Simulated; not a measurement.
# Rh(110) / 3 layers Ir(110) / Rh(110): resistance against film thickness, part 3 of 3

How does the resistance across the layers grow with the film in Rh(110) / 3 layers Ir(110) / Rh(110)?

unnamed code; plane-wave DFT, PBE, PAW files; ballistic transport by layer matching (Landauer), zero bias.

So far. Step 6 (With 10 layers, k-mesh 14×10×1, film layers 10): The conductance of the junction is 2.0e15 S/m², 0.51 % under the 2.0e15 S/m² of the last finished run, within the error estimates, leads' steps apart, of 3 and 3.2 %.

## Step 8: With 5 layers

This step: plane-wave DFT, PBE, PAW files; ballistic transport by layer matching (Landauer), zero bias; changed: output.transmission.temperature = 200.0, output.transmission.e_range = [0, 2], output.transmission.de = 0.1.

System of this step: Rh(110) / 5 layers Ir(110) / Rh(110). The cell holds 17 atoms: 12 Rh and 5 Ir. Its edges and angles: a = 2.689 Å, b = 3.803 Å, c = 23.170 Å, α = 85.3°, β = 86.7°, γ = 90.0°. It derives from Rh and Ir. Regions: lead, 12 atoms (12 Rh); films, 5 atoms (5 Ir). The structure is stacked along c, and the current runs across the ab planes.

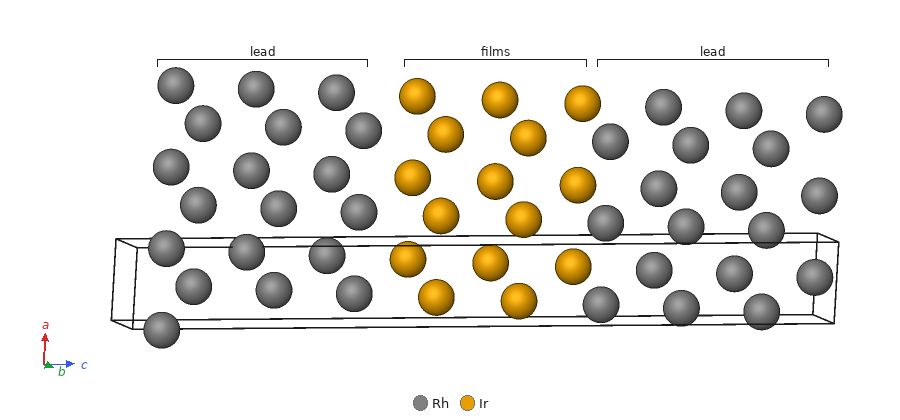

The cell of this step (rhodium grey, iridium orange). 3×1×1 cells are drawn. Some periodic images of atoms are drawn too.

input.yaml reads:

```yaml
crystal:
  lattice:
    - [2.6891977995, 0.0, 0.0]
    - [0.0, 3.8031, 0.0]
    - [1.3445988998, 1.90155, 23.0525344397]
  atoms:
    - { symbol: Rh, position: [0.9854181012, 0.9854181012, 0.0291637977] }
    - { symbol: Rh, position: [0.4562543035, 0.4562543035, 0.087491393] }
    - { symbol: Rh, position: [0.9270905059, 0.9270905059, 0.1458189883] }
    - { symbol: Rh, position: [0.3979267082, 0.3979267082, 0.2041465836] }
    - { symbol: Rh, position: [0.8687629105, 0.8687629105, 0.2624741789] }
    - { symbol: Rh, position: [0.3395991129, 0.3395991129, 0.3208017742] }
    - { symbol: Ir, position: [0.8100137712, 0.8100137712, 0.3799724575] }
    - { symbol: Ir, position: [0.2800068856, 0.2800068856, 0.4399862288] }
    - { symbol: Ir, position: [0.75, 0.75, 0.5] }
    - { symbol: Ir, position: [0.2199931144, 0.2199931144, 0.5600137712] }
    - { symbol: Ir, position: [0.6899862288, 0.6899862288, 0.6200275425] }
    - { symbol: Rh, position: [0.1604008871, 0.1604008871, 0.6791982258] }
    - { symbol: Rh, position: [0.6312370895, 0.6312370895, 0.7375258211] }
    - { symbol: Rh, position: [0.1020732918, 0.1020732918, 0.7958534164] }
    - { symbol: Rh, position: [0.5729094941, 0.5729094941, 0.8541810117] }
    - { symbol: Rh, position: [0.0437456965, 0.0437456965, 0.912508607] }
    - { symbol: Rh, position: [0.5145818988, 0.5145818988, 0.9708362023] }
kpoints:
  mp_grid: { grid: [14, 10, 2] }
hamiltonian:
  xc: pbe
scf:
  occupations: { method: fermi_dirac, width: 0.1 }
output:
  transmission:
    leads: [[0, 1]]
    kmesh: [28, 20]
    e_range: [0, 2]
    de: 0.1
    temperature: 200.0
  write_potential: true
  write_density: true
  volumetric_format: npy
```

Started as:

```console
$ dft run input.yaml --threads 4 --pin off --max-ram 8192MiB --backend cpu --events-out ev --progress --plain --runs-dir out
```

Numbers of over 12 decimals in the logs are rounded to 6 here.

The log of the run:

```text
[...]
Crystal: 17 atoms, lattice volume = 235.765 Å³
Basis set: ecut = 420 eV, 4635 PW (Γ)
Bands: 174, of which v1, the nominal top of the filled ones, is band 145 counted from 1 (144 counted from 0)
Symmetry: 2 space group operations
k-points: 144 of 280
[...]
SCF iter   1: F=—  HF=-136511.461584 eV  |F-HF|=—  |Δ(HF+E_count)|=         —  Δρ=4.78e-3  dr2=2.83e-1  ethr=1.77e-3  ⟨swp⟩=5.3  Hψ=78195  notcnv=0  defer=655
[...]
SCF iter   8: F=-136511.472761 eV  HF=-136511.472761 eV  |F-HF|=1.14e-8  |Δ(HF+E_count)|=   4.89e-9  Δρ=9.94e-7  dr2=1.24e-8  ethr=3.46e-11  ⟨swp⟩=2.0  Hψ=41167  notcnv=0
SCF 1 converged in 8 iterations: F = -136511.472761 eV  dr2 = 1.24e-8
[...]
transmission: 1412 of 14100 steps passed
transmission: 2820 of 14100 steps passed
[...]
transmission: 14100 of 14100 steps passed
SCF converged after 8 iterations
Free energy (F): -136511.472761 eV
[...]
Internal energy: -136510.786198 eV  (E = F + TS)
E sigma→0 (E₀):  -136511.129480 eV
Entropy (-TS):   -0.686562 eV (-40.386 meV/atom)
Fermi energy:    23.395845 eV
[...]
--- Band table (eV; the first three rows and the last of 144) ---
  k-point 0: bands = [... 141 lower, 22.4419, 22.7443, 22.7718, 22.8619, 22.8765, 23.2553, 23.2645, 23.5687, ... 25 higher]
  k-point 1: bands = [... 141 lower, 22.5332, 22.8023, 22.8387, 22.9518, 23.1318, 23.1852, 23.2333, 23.2697, ... 25 higher]
  k-point 2: bands = [... 141 lower, 22.4623, 22.6508, 22.7274, 23.0087, 23.0720, 23.1181, 23.1649, 23.5783, ... 25 higher]
  k-point 143: bands = [... 141 lower, 23.8847, 23.9136, 23.9287, 23.9498, 23.9651, 24.0642, 24.1548, 24.2021, ... 25 higher]
--- Transmission ---
  basis      : 89 plane waves across, 50 finite elements along
  points     : 282, standing for a mesh of 28 x 20
[...]
channels       : 3.032143e0 a spin
    conductance    : none, the energies end too early or step too widely for 200 K: set another output.transmission.e_range or a lower de, or, where they end at an eighth of basis.ecutwfc, a higher one
    slowest decay  : 0.0290 /Å at (0.3929, 0.3500)
  junction   : crystal 0 to crystal 0, 0.00 to 20.36 Å
    transmission   : 2.661455e0 a spin
[...]
```

It took 4.5 min on 4 threads of Intel Xeon 6975P-C (Granite Rapids), shared host; peak memory 3.9 GiB; 16 min of CPU time.

This step gave:

```yaml
free_energy: -136511.4728 eV
energy_at_zero_smearing: -136511.1295 eV
fermi_energy: 23.40 eV
step_of_the_lead_s_potential: 9.2 meV
```

Per spin. The transmission, zone mean by energy, zero at the Fermi level:

```
energy (eV)  transmission, zone mean
      0.000                     2.66
      0.100                     2.67
      0.200                     2.69
      0.300                     2.62
      0.400                     2.53
      0.500                     2.27
      0.600                     1.82
      0.700                     1.46
      0.800                     1.25
      0.900                     1.11
      1.000                    0.900
      1.100                    0.936
      1.200                    0.974
      1.300                    0.979
      1.400                    0.999
      1.500                     1.02
      1.600                     1.04
      1.700                     1.07
      1.800                     1.08
      1.900                     1.10
      2.000                     1.11
```

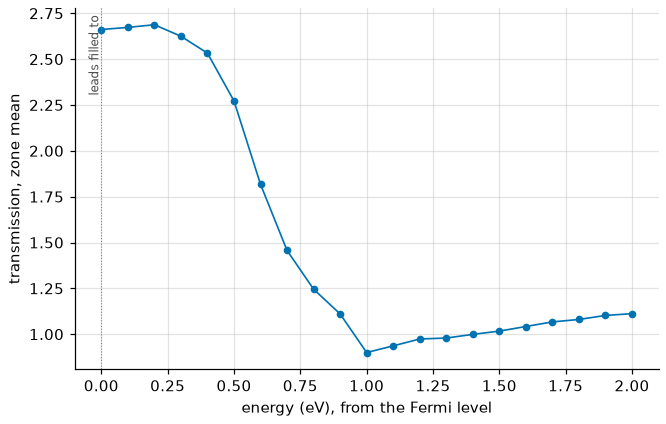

Transmission, zone mean, plotted against energy.

With these settings the solved energies don't cover or resolve the Fermi function, so the program prints no conductance.

## Step 9: Results

| Property | Result |
| --- | --- |
| area resistance, 3 layers | 0.0413 fΩ m² |
| area resistance, 5 layers | 0.0618 fΩ m² |
| area resistance, 6 layers | 0.0635 fΩ m² |
| area resistance, 8 layers | 0.0746 fΩ m² |
| area resistance, 10 layers | 0.0753 fΩ m² |

The stack adds 0.041 fΩ m² with 3 layers and 0.075 fΩ m² with 10. From 5 to 10 layers it grows by 22 %, though no single step exceeds the two runs' error estimates together; nothing scatters inside a perfect film, so this is no ohmic growth. Atoms sit on ideal sites and aren't relaxed. Spin-orbit coupling is left out, which matters for Ir. The program's estimate of the error from the leads' steps alone runs to 52 %, although the steps are small; only longer leads would test it. Ir(110) is compressed by 0.95 % in plane to fit Rh(110), at its own atomic volume.

[Logs are printed without paths, hosts, clocks, repeated set-up lines and the standing remarks that a program may print on its own settings, such as how far it seeks lower states.]

[Hosts, paths, dates, database ids (printed as entryN), source tags and the programs' standing remarks are cut or masked in the printed files.]
